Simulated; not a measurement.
# Nudged elastic band, with input and output: TaN4H11O2 (part 1 of 3)

- system: TaN4H11O2
- method: RKS PBE/def2-SVP

The run did not end well. It belongs to a series of runs on one base structure; here: band between the two ends.

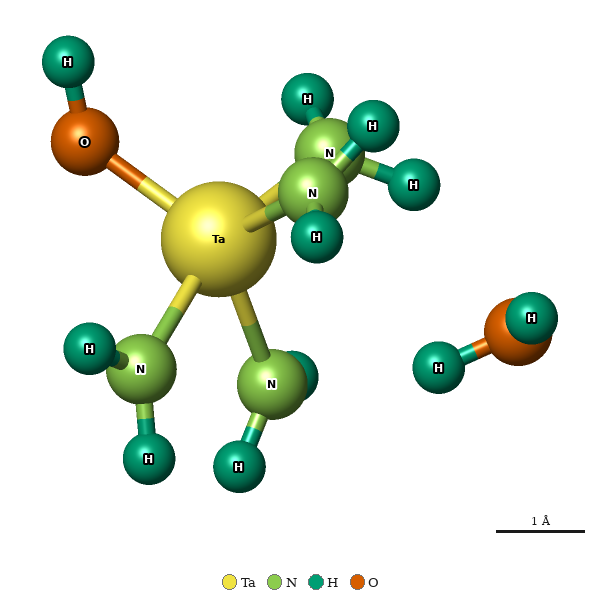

Fig. 1: The input geometry (ball-and-stick view, seen at a tilt). Sticks mark near contacts. Bond lengths as drawn: H–N 1.02 to 1.04 Å, H–O 0.97 to 1.00 Å, N–Ta 2.01 to 2.08 Å and O–Ta 1.93 Å.

Input file
```yaml
crystal:
  periodic: [false, false, false]
  atoms:
    - { symbol: Ta, position_ang: [-0.143229, 0.186064, -0.001975] }
    - { symbol: "N", position_ang: [1.910801, -0.125607, 0.013321] }
    - { symbol: H, position_ang: [2.481678, 0.197133, 0.801688] }
    - { symbol: H, position_ang: [2.479573, -0.08706, -0.840616] }
    - { symbol: "N", position_ang: [0.046286, -0.06493, 1.998446] }
    - { symbol: H, position_ang: [0.565485, -0.884568, 2.3631] }
    - { symbol: H, position_ang: [-0.0121, 0.663624, 2.720048] }
    - { symbol: "N", position_ang: [0.212591, 0.082007, -2.013075] }
    - { symbol: H, position_ang: [-0.557699, 0.222441, -2.682597] }
    - { symbol: H, position_ang: [1.042965, -0.186263, -2.551414] }
    - { symbol: O, position_ang: [-1.040209, 1.892301, 0.112228] }
    - { symbol: H, position_ang: [-1.951781, 2.099699, 0.376982] }
    - { symbol: "N", position_ang: [-1.344438, -1.414554, -0.131743] }
    - { symbol: H, position_ang: [-1.809687, -1.826502, 0.68284] }
    - { symbol: H, position_ang: [-1.472653, -1.997013, -0.963508] }
    - { symbol: O, position_ang: [1.760427, -2.493608, 1.655809] }
    - { symbol: H, position_ang: [1.093167, -3.06519, 1.232373] }
    - { symbol: H, position_ang: [1.926923, -1.813776, 0.946194] }
basis:
  gaussian: { orbitals: def2-SVP }
hamiltonian:
  xc: pbe
neb:
  order_check: false
  images: 7
  f_tol: 0.03
  max_iterations: 60
  final_atoms:
    - { symbol: Ta, position_ang: [-0.06953496, -0.57008199, 0.18342343] }
    - { symbol: "N", position_ang: [2.17200217, 0.42257765, 0.30798515] }
    - { symbol: H, position_ang: [2.37854048, 0.99522708, 1.13615382] }
    - { symbol: H, position_ang: [2.50926674, 0.91266667, -0.53024034] }
    - { symbol: "N", position_ang: [-0.08866523, -0.41982484, 2.24552562] }
    - { symbol: H, position_ang: [0.33401512, -1.08194588, 2.90624442] }
    - { symbol: H, position_ang: [-0.52667691, 0.33765949, 2.78327061] }
    - { symbol: "N", position_ang: [0.22827913, -0.61977278, -1.86204612] }
    - { symbol: H, position_ang: [-0.11723263, 0.07848719, -2.53121151] }
    - { symbol: H, position_ang: [0.74194751, -1.33957004, -2.38321047] }
    - { symbol: O, position_ang: [-0.63737852, 1.29605963, 0.0487814] }
    - { symbol: H, position_ang: [-0.13291729, 2.12440819, 0.0463234] }
    - { symbol: "N", position_ang: [-1.7885194, -1.59586025, 0.10089903] }
    - { symbol: H, position_ang: [-2.37550736, -1.81142712, 0.91210879] }
    - { symbol: H, position_ang: [-2.24678441, -1.89225426, -0.76579382] }
    - { symbol: O, position_ang: [1.24778358, -2.05522015, 0.35698555] }
    - { symbol: H, position_ang: [0.84906608, -2.94360939, 0.36935267] }
    - { symbol: H, position_ang: [2.7104159, -0.45332119, 0.39354938] }
  initial_path:
    images:
      - { positions_ang: [[-0.143229, 0.186064, -0.001975], [1.910801, -0.125607, 0.013321], [2.481678, 0.197133, 0.801688], [2.479573, -0.08706, -0.840616], [0.046286, -0.06493, 1.998446], [0.565485, -0.884568, 2.3631], [-0.0121, 0.663624, 2.720048], [0.212591, 0.082007, -2.013075], [-0.557699, 0.222441, -2.682597], [1.042965, -0.186263, -2.551414], [-1.040209, 1.892301, 0.112228], [-1.951781, 2.099699, 0.376982], [-1.344438, -1.414554, -0.131743], [-1.809687, -1.826502, 0.68284], [-1.472653, -1.997013, -0.963508], [1.760427, -2.493608, 1.655809], [1.093167, -3.06519, 1.232373], [1.926923, -1.813776, 0.946194]] }
      - { positions_ang: [[-0.10567375, 0.14071357, -0.00117569], [2.06228473, -0.1019952, 0.01067189], [2.6209812, 0.00967933, 0.79215303], [2.62329798, 0.05351351, -0.81982813], [0.03611689, -0.04909958, 2.03913768], [0.36088215, -0.884438, 2.44444695], [0.05679176, 0.71715652, 2.71351924], [0.16153686, 0.06423848, -2.0494983], [-0.57142218, 0.00102394, -2.68472903], [0.93972851, 0.03234534, -2.58516215], [-1.02464238, 1.86127356, 0.08559888], [-1.82701711, 2.04650086, 0.50502555], [-1.2832263, -1.52349695, -0.10002504], [-1.81435278, -1.87865696, 0.69771231], [-1.33295889, -2.14170185, -0.91139641], [1.49808897, -2.33832692, 1.53403889], [0.85332458, -2.96441687, 1.15359617], [1.93435975, -1.66011477, 0.89401516]] }
      - { positions_ang: [[-0.0681185, 0.09536315, -0.00037637], [2.21376846, -0.0783834, 0.00802278], [2.76028439, -0.17777434, 0.78261805], [2.76702295, 0.19408701, -0.79904026], [0.02594777, -0.03326916, 2.07982936], [0.15627931, -0.884308, 2.52579389], [0.12568352, 0.77068905, 2.70699047], [0.11048273, 0.04646996, -2.0859216], [-0.58514536, -0.22039312, -2.68686106], [0.83649203, 0.25095367, -2.6189103], [-1.00907576, 1.83024612, 0.05896977], [-1.70225323, 1.99330272, 0.6330691], [-1.22201459, -1.63243991, -0.06830708], [-1.81901856, -1.93081192, 0.71258462], [-1.19326478, -2.2863907, -0.85928482], [1.23575094, -2.18304585, 1.41226878], [0.61348216, -2.86364374, 1.07481934], [1.9417965, -1.50645355, 0.84183633]] }
      - { positions_ang: [[-0.03056325, 0.05001272, 0.00042294], [2.36525219, -0.0547716, 0.00537368], [2.89958759, -0.36522801, 0.77308308], [2.91074793, 0.33466052, -0.7782524], [0.01577866, -0.01743875, 2.12052103], [-0.04832354, -0.884178, 2.60714084], [0.19457529, 0.82422157, 2.70046171], [0.05942859, 0.02870144, -2.1223449], [-0.59886853, -0.44181019, -2.68899309], [0.73325554, 0.46956201, -2.65265845], [-0.99350914, 1.79921868, 0.03234065], [-1.57748934, 1.94010459, 0.76111265], [-1.16080289, -1.74138286, -0.03658913], [-1.82368434, -1.98296687, 0.72745692], [-1.05357067, -2.43107956, -0.80717322], [0.97341291, -2.02776477, 1.29049867], [0.37363974, -2.76287061, 0.99604251], [1.94923325, -1.35279232, 0.78965749]] }
      - { positions_ang: [[0.006992, 0.0046623, 0.00122225], [2.51673592, -0.0311598, 0.00272457], [3.03889078, -0.55268169, 0.76354811], [3.05447291, 0.47523403, -0.75746453], [0.00560955, -0.00160833, 2.16121271], [-0.25292638, -0.884048, 2.68848779], [0.26346705, 0.87775409, 2.69393295], [0.00837446, 0.01093292, -2.1587682], [-0.61259171, -0.66322725, -2.69112512], [0.63001906, 0.68817035, -2.6864066], [-0.97794252, 1.76819124, 0.00571153], [-1.45272546, 1.88690645, 0.8891562], [-1.09959118, -1.85032581, -0.00487117], [-1.82835012, -2.03512183, 0.74232923], [-0.91387656, -2.57576841, -0.75506163], [0.71107489, -1.87248369, 1.16872856], [0.13379732, -2.66209748, 0.91726568], [1.95667001, -1.1991311, 0.73747866]] }
      - { positions_ang: [[-0.01213974, -0.13902377, 0.04677255], [2.43055248, 0.08227456, 0.07903971], [2.87380321, -0.16570449, 0.85669954], [2.91817137, 0.58459219, -0.70065848], [-0.01795915, -0.10616246, 2.18229094], [-0.10619101, -0.93352247, 2.74292695], [0.06593106, 0.74273044, 2.71626736], [0.06335063, -0.1467435, -2.08458768], [-0.48875194, -0.47779864, -2.65114672], [0.65800117, 0.18123525, -2.61060757], [-0.89280152, 1.65015833, 0.016479], [-1.12277342, 1.94628189, 0.678448], [-1.27182324, -1.78670942, 0.02157138], [-1.96513943, -1.97919815, 0.78477412], [-1.24710352, -2.40488987, -0.75774468], [0.84525206, -1.91816781, 0.96579281], [0.31261451, -2.73247546, 0.78028742], [2.14510648, -1.01267862, 0.65149634]] }
      - { positions_ang: [[-0.03127148, -0.28270985, 0.09232284], [2.34436904, 0.19570893, 0.15535486], [2.70871563, 0.2212727, 0.94985096], [2.78186982, 0.69395035, -0.64385244], [-0.04152784, -0.21071659, 2.20336916], [0.04054437, -0.98299694, 2.7973661], [-0.13160493, 0.60770679, 2.73860178], [0.1183268, -0.30441993, -2.01040716], [-0.36491217, -0.29237003, -2.61116832], [0.68598328, -0.32569985, -2.53480853], [-0.80766052, 1.53212543, 0.02724647], [-0.79282138, 2.00565732, 0.4677398], [-1.44405529, -1.72309303, 0.04801393], [-2.10192874, -1.92327447, 0.82721901], [-1.58033048, -2.23401133, -0.76042773], [0.97942923, -1.96385192, 0.76285705], [0.4914317, -2.80285344, 0.64330917], [2.33354295, -0.82622614, 0.56551402]] }
      - { positions_ang: [[-0.05040322, -0.42639592, 0.13787314], [2.2581856, 0.30914329, 0.23167001], [2.54362806, 0.60824989, 1.04300239], [2.64556828, 0.80330851, -0.58704639], [-0.06509653, -0.31527071, 2.22444739], [0.18727974, -1.03247141, 2.85180526], [-0.32914092, 0.47268314, 2.7609362], [0.17330296, -0.46209635, -1.93622664], [-0.2410724, -0.10694142, -2.57118991], [0.7139654, -0.83263494, -2.4590095], [-0.72251952, 1.41409253, 0.03801393], [-0.46286934, 2.06503276, 0.2570316], [-1.61628735, -1.65947664, 0.07445648], [-2.23871805, -1.8673508, 0.8696639], [-1.91355745, -2.0631328, -0.76311077], [1.11360641, -2.00953603, 0.5599213], [0.67024889, -2.87323142, 0.50633092], [2.52197942, -0.63977367, 0.4795317]] }
      - { positions_ang: [[-0.06953496, -0.57008199, 0.18342343], [2.17200217, 0.42257765, 0.30798515], [2.37854048, 0.99522708, 1.13615382], [2.50926674, 0.91266667, -0.53024034], [-0.08866523, -0.41982484, 2.24552562], [0.33401512, -1.08194588, 2.90624442], [-0.52667691, 0.33765949, 2.78327061], [0.22827913, -0.61977278, -1.86204612], [-0.11723263, 0.07848719, -2.53121151], [0.74194751, -1.33957004, -2.38321047], [-0.63737852, 1.29605963, 0.0487814], [-0.13291729, 2.12440819, 0.0463234], [-1.7885194, -1.59586025, 0.10089903], [-2.37550736, -1.81142712, 0.91210879], [-2.24678441, -1.89225426, -0.76579382], [1.24778358, -2.05522015, 0.35698555], [0.84906608, -2.94360939, 0.36935267], [2.7104159, -0.45332119, 0.39354938]] }
```

Launched with:
```bash
dft run input.yaml --threads 4 --pin off --max-ram 5120MiB --backend cpu --events-out ev --progress --plain --runs-dir out
```

What the program printed
```
Engine: dft, aarch64-unknown-linux-gnu
Functional definition: PBE
  parameter kappa = 0.804
  parameter beta = 0.06672455060314922
  exchange = pbe_x(kappa = kappa, mu = beta*pi^2/3)
  correlation = pbe_c(beta = beta)
1916 factors; their error is unknown
mean field evaluation 1: about -11732.6468 eV, gradient 1.4e2 eV
mean field evaluation 2: about -11508.9997 eV, gradient 3.1e2 eV
mean field evaluation 4: about -11769.6992 eV, gradient 2.9e1 eV
mean field evaluation 8: about -11771.5723 eV, gradient 7.6e-1 eV
mean field evaluation 16: about -11771.4899 eV, gradient 7.6e-3 eV
mean field -11771.48985792 eV, -432.5942732760 hartree, gradient 6.1e-5 eV, S^2 0.000000; 0 other end points of the search recorded, 0 dependent functions left out
the calculation of the forces begins
reference -11771.48992904 eV, -432.5942758899 hartree; 34, 34 occupied and 137, 137 virtual orbitals, 1916 factors
1916 factors; their error is unknown
mean field evaluation 32: about -11772.5671 eV, gradient 2.8e-1 eV
mean field -11772.47674549 eV, -432.6305407253 hartree, gradient 6.4e-5 eV, S^2 0.000000; 0 other end points of the search recorded, 0 dependent functions left out
[... from here on the field's lines of each further geometry are left out, up to the last ...]
NEB iter   1: max|band force component| = 4.337e1 eV/Å  barrier→ = 14.3579 eV  barrier← = 15.3448 eV  Δτ_max = 0.2000 Å  (325 SCF iters)
NEB iter   2: max|band force component| = 6.818e0 eV/Å  barrier→ = 2.6430 eV  barrier← = 3.6299 eV  Δτ_max = 0.2000 Å  (288 SCF iters)
NEB iter   3: max|band force component| = 3.695e0 eV/Å  barrier→ = 1.2315 eV  barrier← = 2.2184 eV  Δτ_max = 0.2000 Å  (263 SCF iters)
NEB iter   4: max|band force component| = 1.577e0 eV/Å  barrier→ = 0.8285 eV  barrier← = 1.8153 eV  Δτ_max = 0.2000 Å  (262 SCF iters)
NEB iter   5: max|band force component| = 1.321e0 eV/Å  barrier→ = 0.5396 eV  barrier← = 1.5265 eV  Δτ_max = 0.2000 Å  (251 SCF iters)
NEB iter   6: max|band force component| = 1.343e0 eV/Å  barrier→ = 0.4140 eV  barrier← = 1.4009 eV  Δτ_max = 0.1979 Å  (252 SCF iters)
NEB iter   7: max|band force component| = 1.314e0 eV/Å  barrier→ = 0.1406 eV  barrier← = 1.1275 eV  Δτ_max = 0.1998 Å  (249 SCF iters)
NEB iter   8: max|band force component| = 7.794e-1 eV/Å  barrier→ = 0.1151 eV  barrier← = 1.1019 eV  Δτ_max = 0.2000 Å  (242 SCF iters)
NEB iter   9: max|band force component| = 9.014e-1 eV/Å  barrier→ = 0.1212 eV  barrier← = 1.1081 eV  Δτ_max = 0.0995 Å  (236 SCF iters)
NEB iter  10: max|band force component| = 8.143e-1 eV/Å  barrier→ = 0.1223 eV  barrier← = 1.1092 eV  Δτ_max = 0.1005 Å  (229 SCF iters)
NEB iter  11: max|band force component| = 3.094e-1 eV/Å  barrier→ = 0.1215 eV  barrier← = 1.1083 eV  CI = image 2  Δτ_max = 0.1994 Å  (224 SCF iters)
NEB iter  12: max|band force component| = 2.985e-1 eV/Å  barrier→ = 0.1368 eV  barrier← = 1.1237 eV  CI = image 2  Δτ_max = 0.0865 Å  (230 SCF iters)
NEB iter  13: max|band force component| = 1.372e-1 eV/Å  barrier→ = 0.1296 eV  barrier← = 1.1165 eV  CI = image 2  Δτ_max = 0.1026 Å  (226 SCF iters)
NEB iter  14: max|band force component| = 1.258e-1 eV/Å  barrier→ = 0.1241 eV  barrier← = 1.1110 eV  CI = image 2  Δτ_max = 0.0639 Å  (223 SCF iters)
NEB iter  15: max|band force component| = 1.081e-1 eV/Å  barrier→ = 0.1238 eV  barrier← = 1.1107 eV  CI = image 2  Δτ_max = 0.0319 Å  (225 SCF iters)
NEB iter  16: max|band force component| = 1.211e-1 eV/Å  barrier→ = 0.1211 eV  barrier← = 1.1080 eV  CI = image 2  Δτ_max = 0.0319 Å  (226 SCF iters)
NEB iter  17: max|band force component| = 1.184e-1 eV/Å  barrier→ = 0.1191 eV  barrier← = 1.1060 eV  CI = image 2  Δτ_max = 0.0320 Å  (227 SCF iters)
NEB iter  18: max|band force component| = 1.018e-1 eV/Å  barrier→ = 0.1166 eV  barrier← = 1.1035 eV  CI = image 2  Δτ_max = 0.0319 Å  (228 SCF iters)
NEB iter  19: max|band force component| = 1.032e-1 eV/Å  barrier→ = 0.1139 eV  barrier← = 1.1008 eV  CI = image 2  Δτ_max = 0.0320 Å  (227 SCF iters)
NEB iter  20: max|band force component| = 6.540e-2 eV/Å  barrier→ = 0.1110 eV  barrier← = 1.0979 eV  CI = image 2  Δτ_max = 0.0638 Å  (225 SCF iters)
NEB iter  21: max|band force component| = 6.956e-2 eV/Å  barrier→ = 0.1047 eV  barrier← = 1.0916 eV  CI = image 2  Δτ_max = 0.0319 Å  (227 SCF iters)
NEB iter  22: max|band force component| = 6.534e-2 eV/Å  barrier→ = 0.1011 eV  barrier← = 1.0880 eV  CI = image 2  Δτ_max = 0.0320 Å  (227 SCF iters)
NEB iter  23: max|band force component| = 7.169e-2 eV/Å  barrier→ = 0.0971 eV  barrier← = 1.0840 eV  CI = image 2  Δτ_max = 0.0160 Å  (228 SCF iters)
```

The PBE/def2-SVP path search behind this (18 atoms in its input) lasted 22 min of wall time on 4 threads of Arm Neoverse V1, with a peak memory of 0.28 GiB. The host was shared, so the time is rough. The program was a development build.
